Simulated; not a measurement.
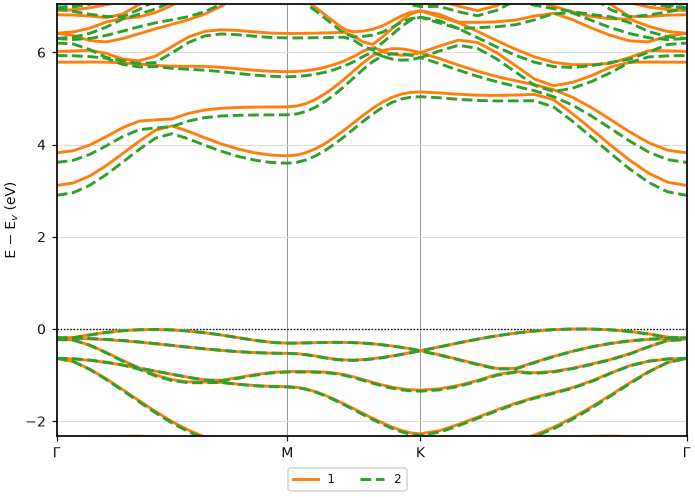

Band structures of MgSe (sheet), 4 atoms in the cell, by two methods on the same cell. Each is counted from its own valence-band top.

Q: Which curve is which? The methods: PBE, LDA.

A: 1 is PBE; 2 is LDA. PBE gives a gap of 3.11 eV along the path and LDA gives a gap of 2.90 eV along the path.

Settings. PBE: DFT PBE, scalar-relativistic, plane waves, PAW, no spin polarisation, 6×6×1 k mesh, 420 eV cutoff, Gaussian smearing of 0.02 eV. LDA: DFT LDA, scalar-relativistic, plane waves, PAW, no spin polarisation, 6×6×1 k mesh, 420 eV cutoff, Gaussian smearing of 0.02 eV.

The structure is an invented one, so it need not be a known or stable phase.

Timing: of two timed runs behind this (inputs of 4 atoms), the shorter took 69 s of wall time and the longer 82 s, on one thread of Arm Neoverse V1. The hosts were shared, and the program was a development build.
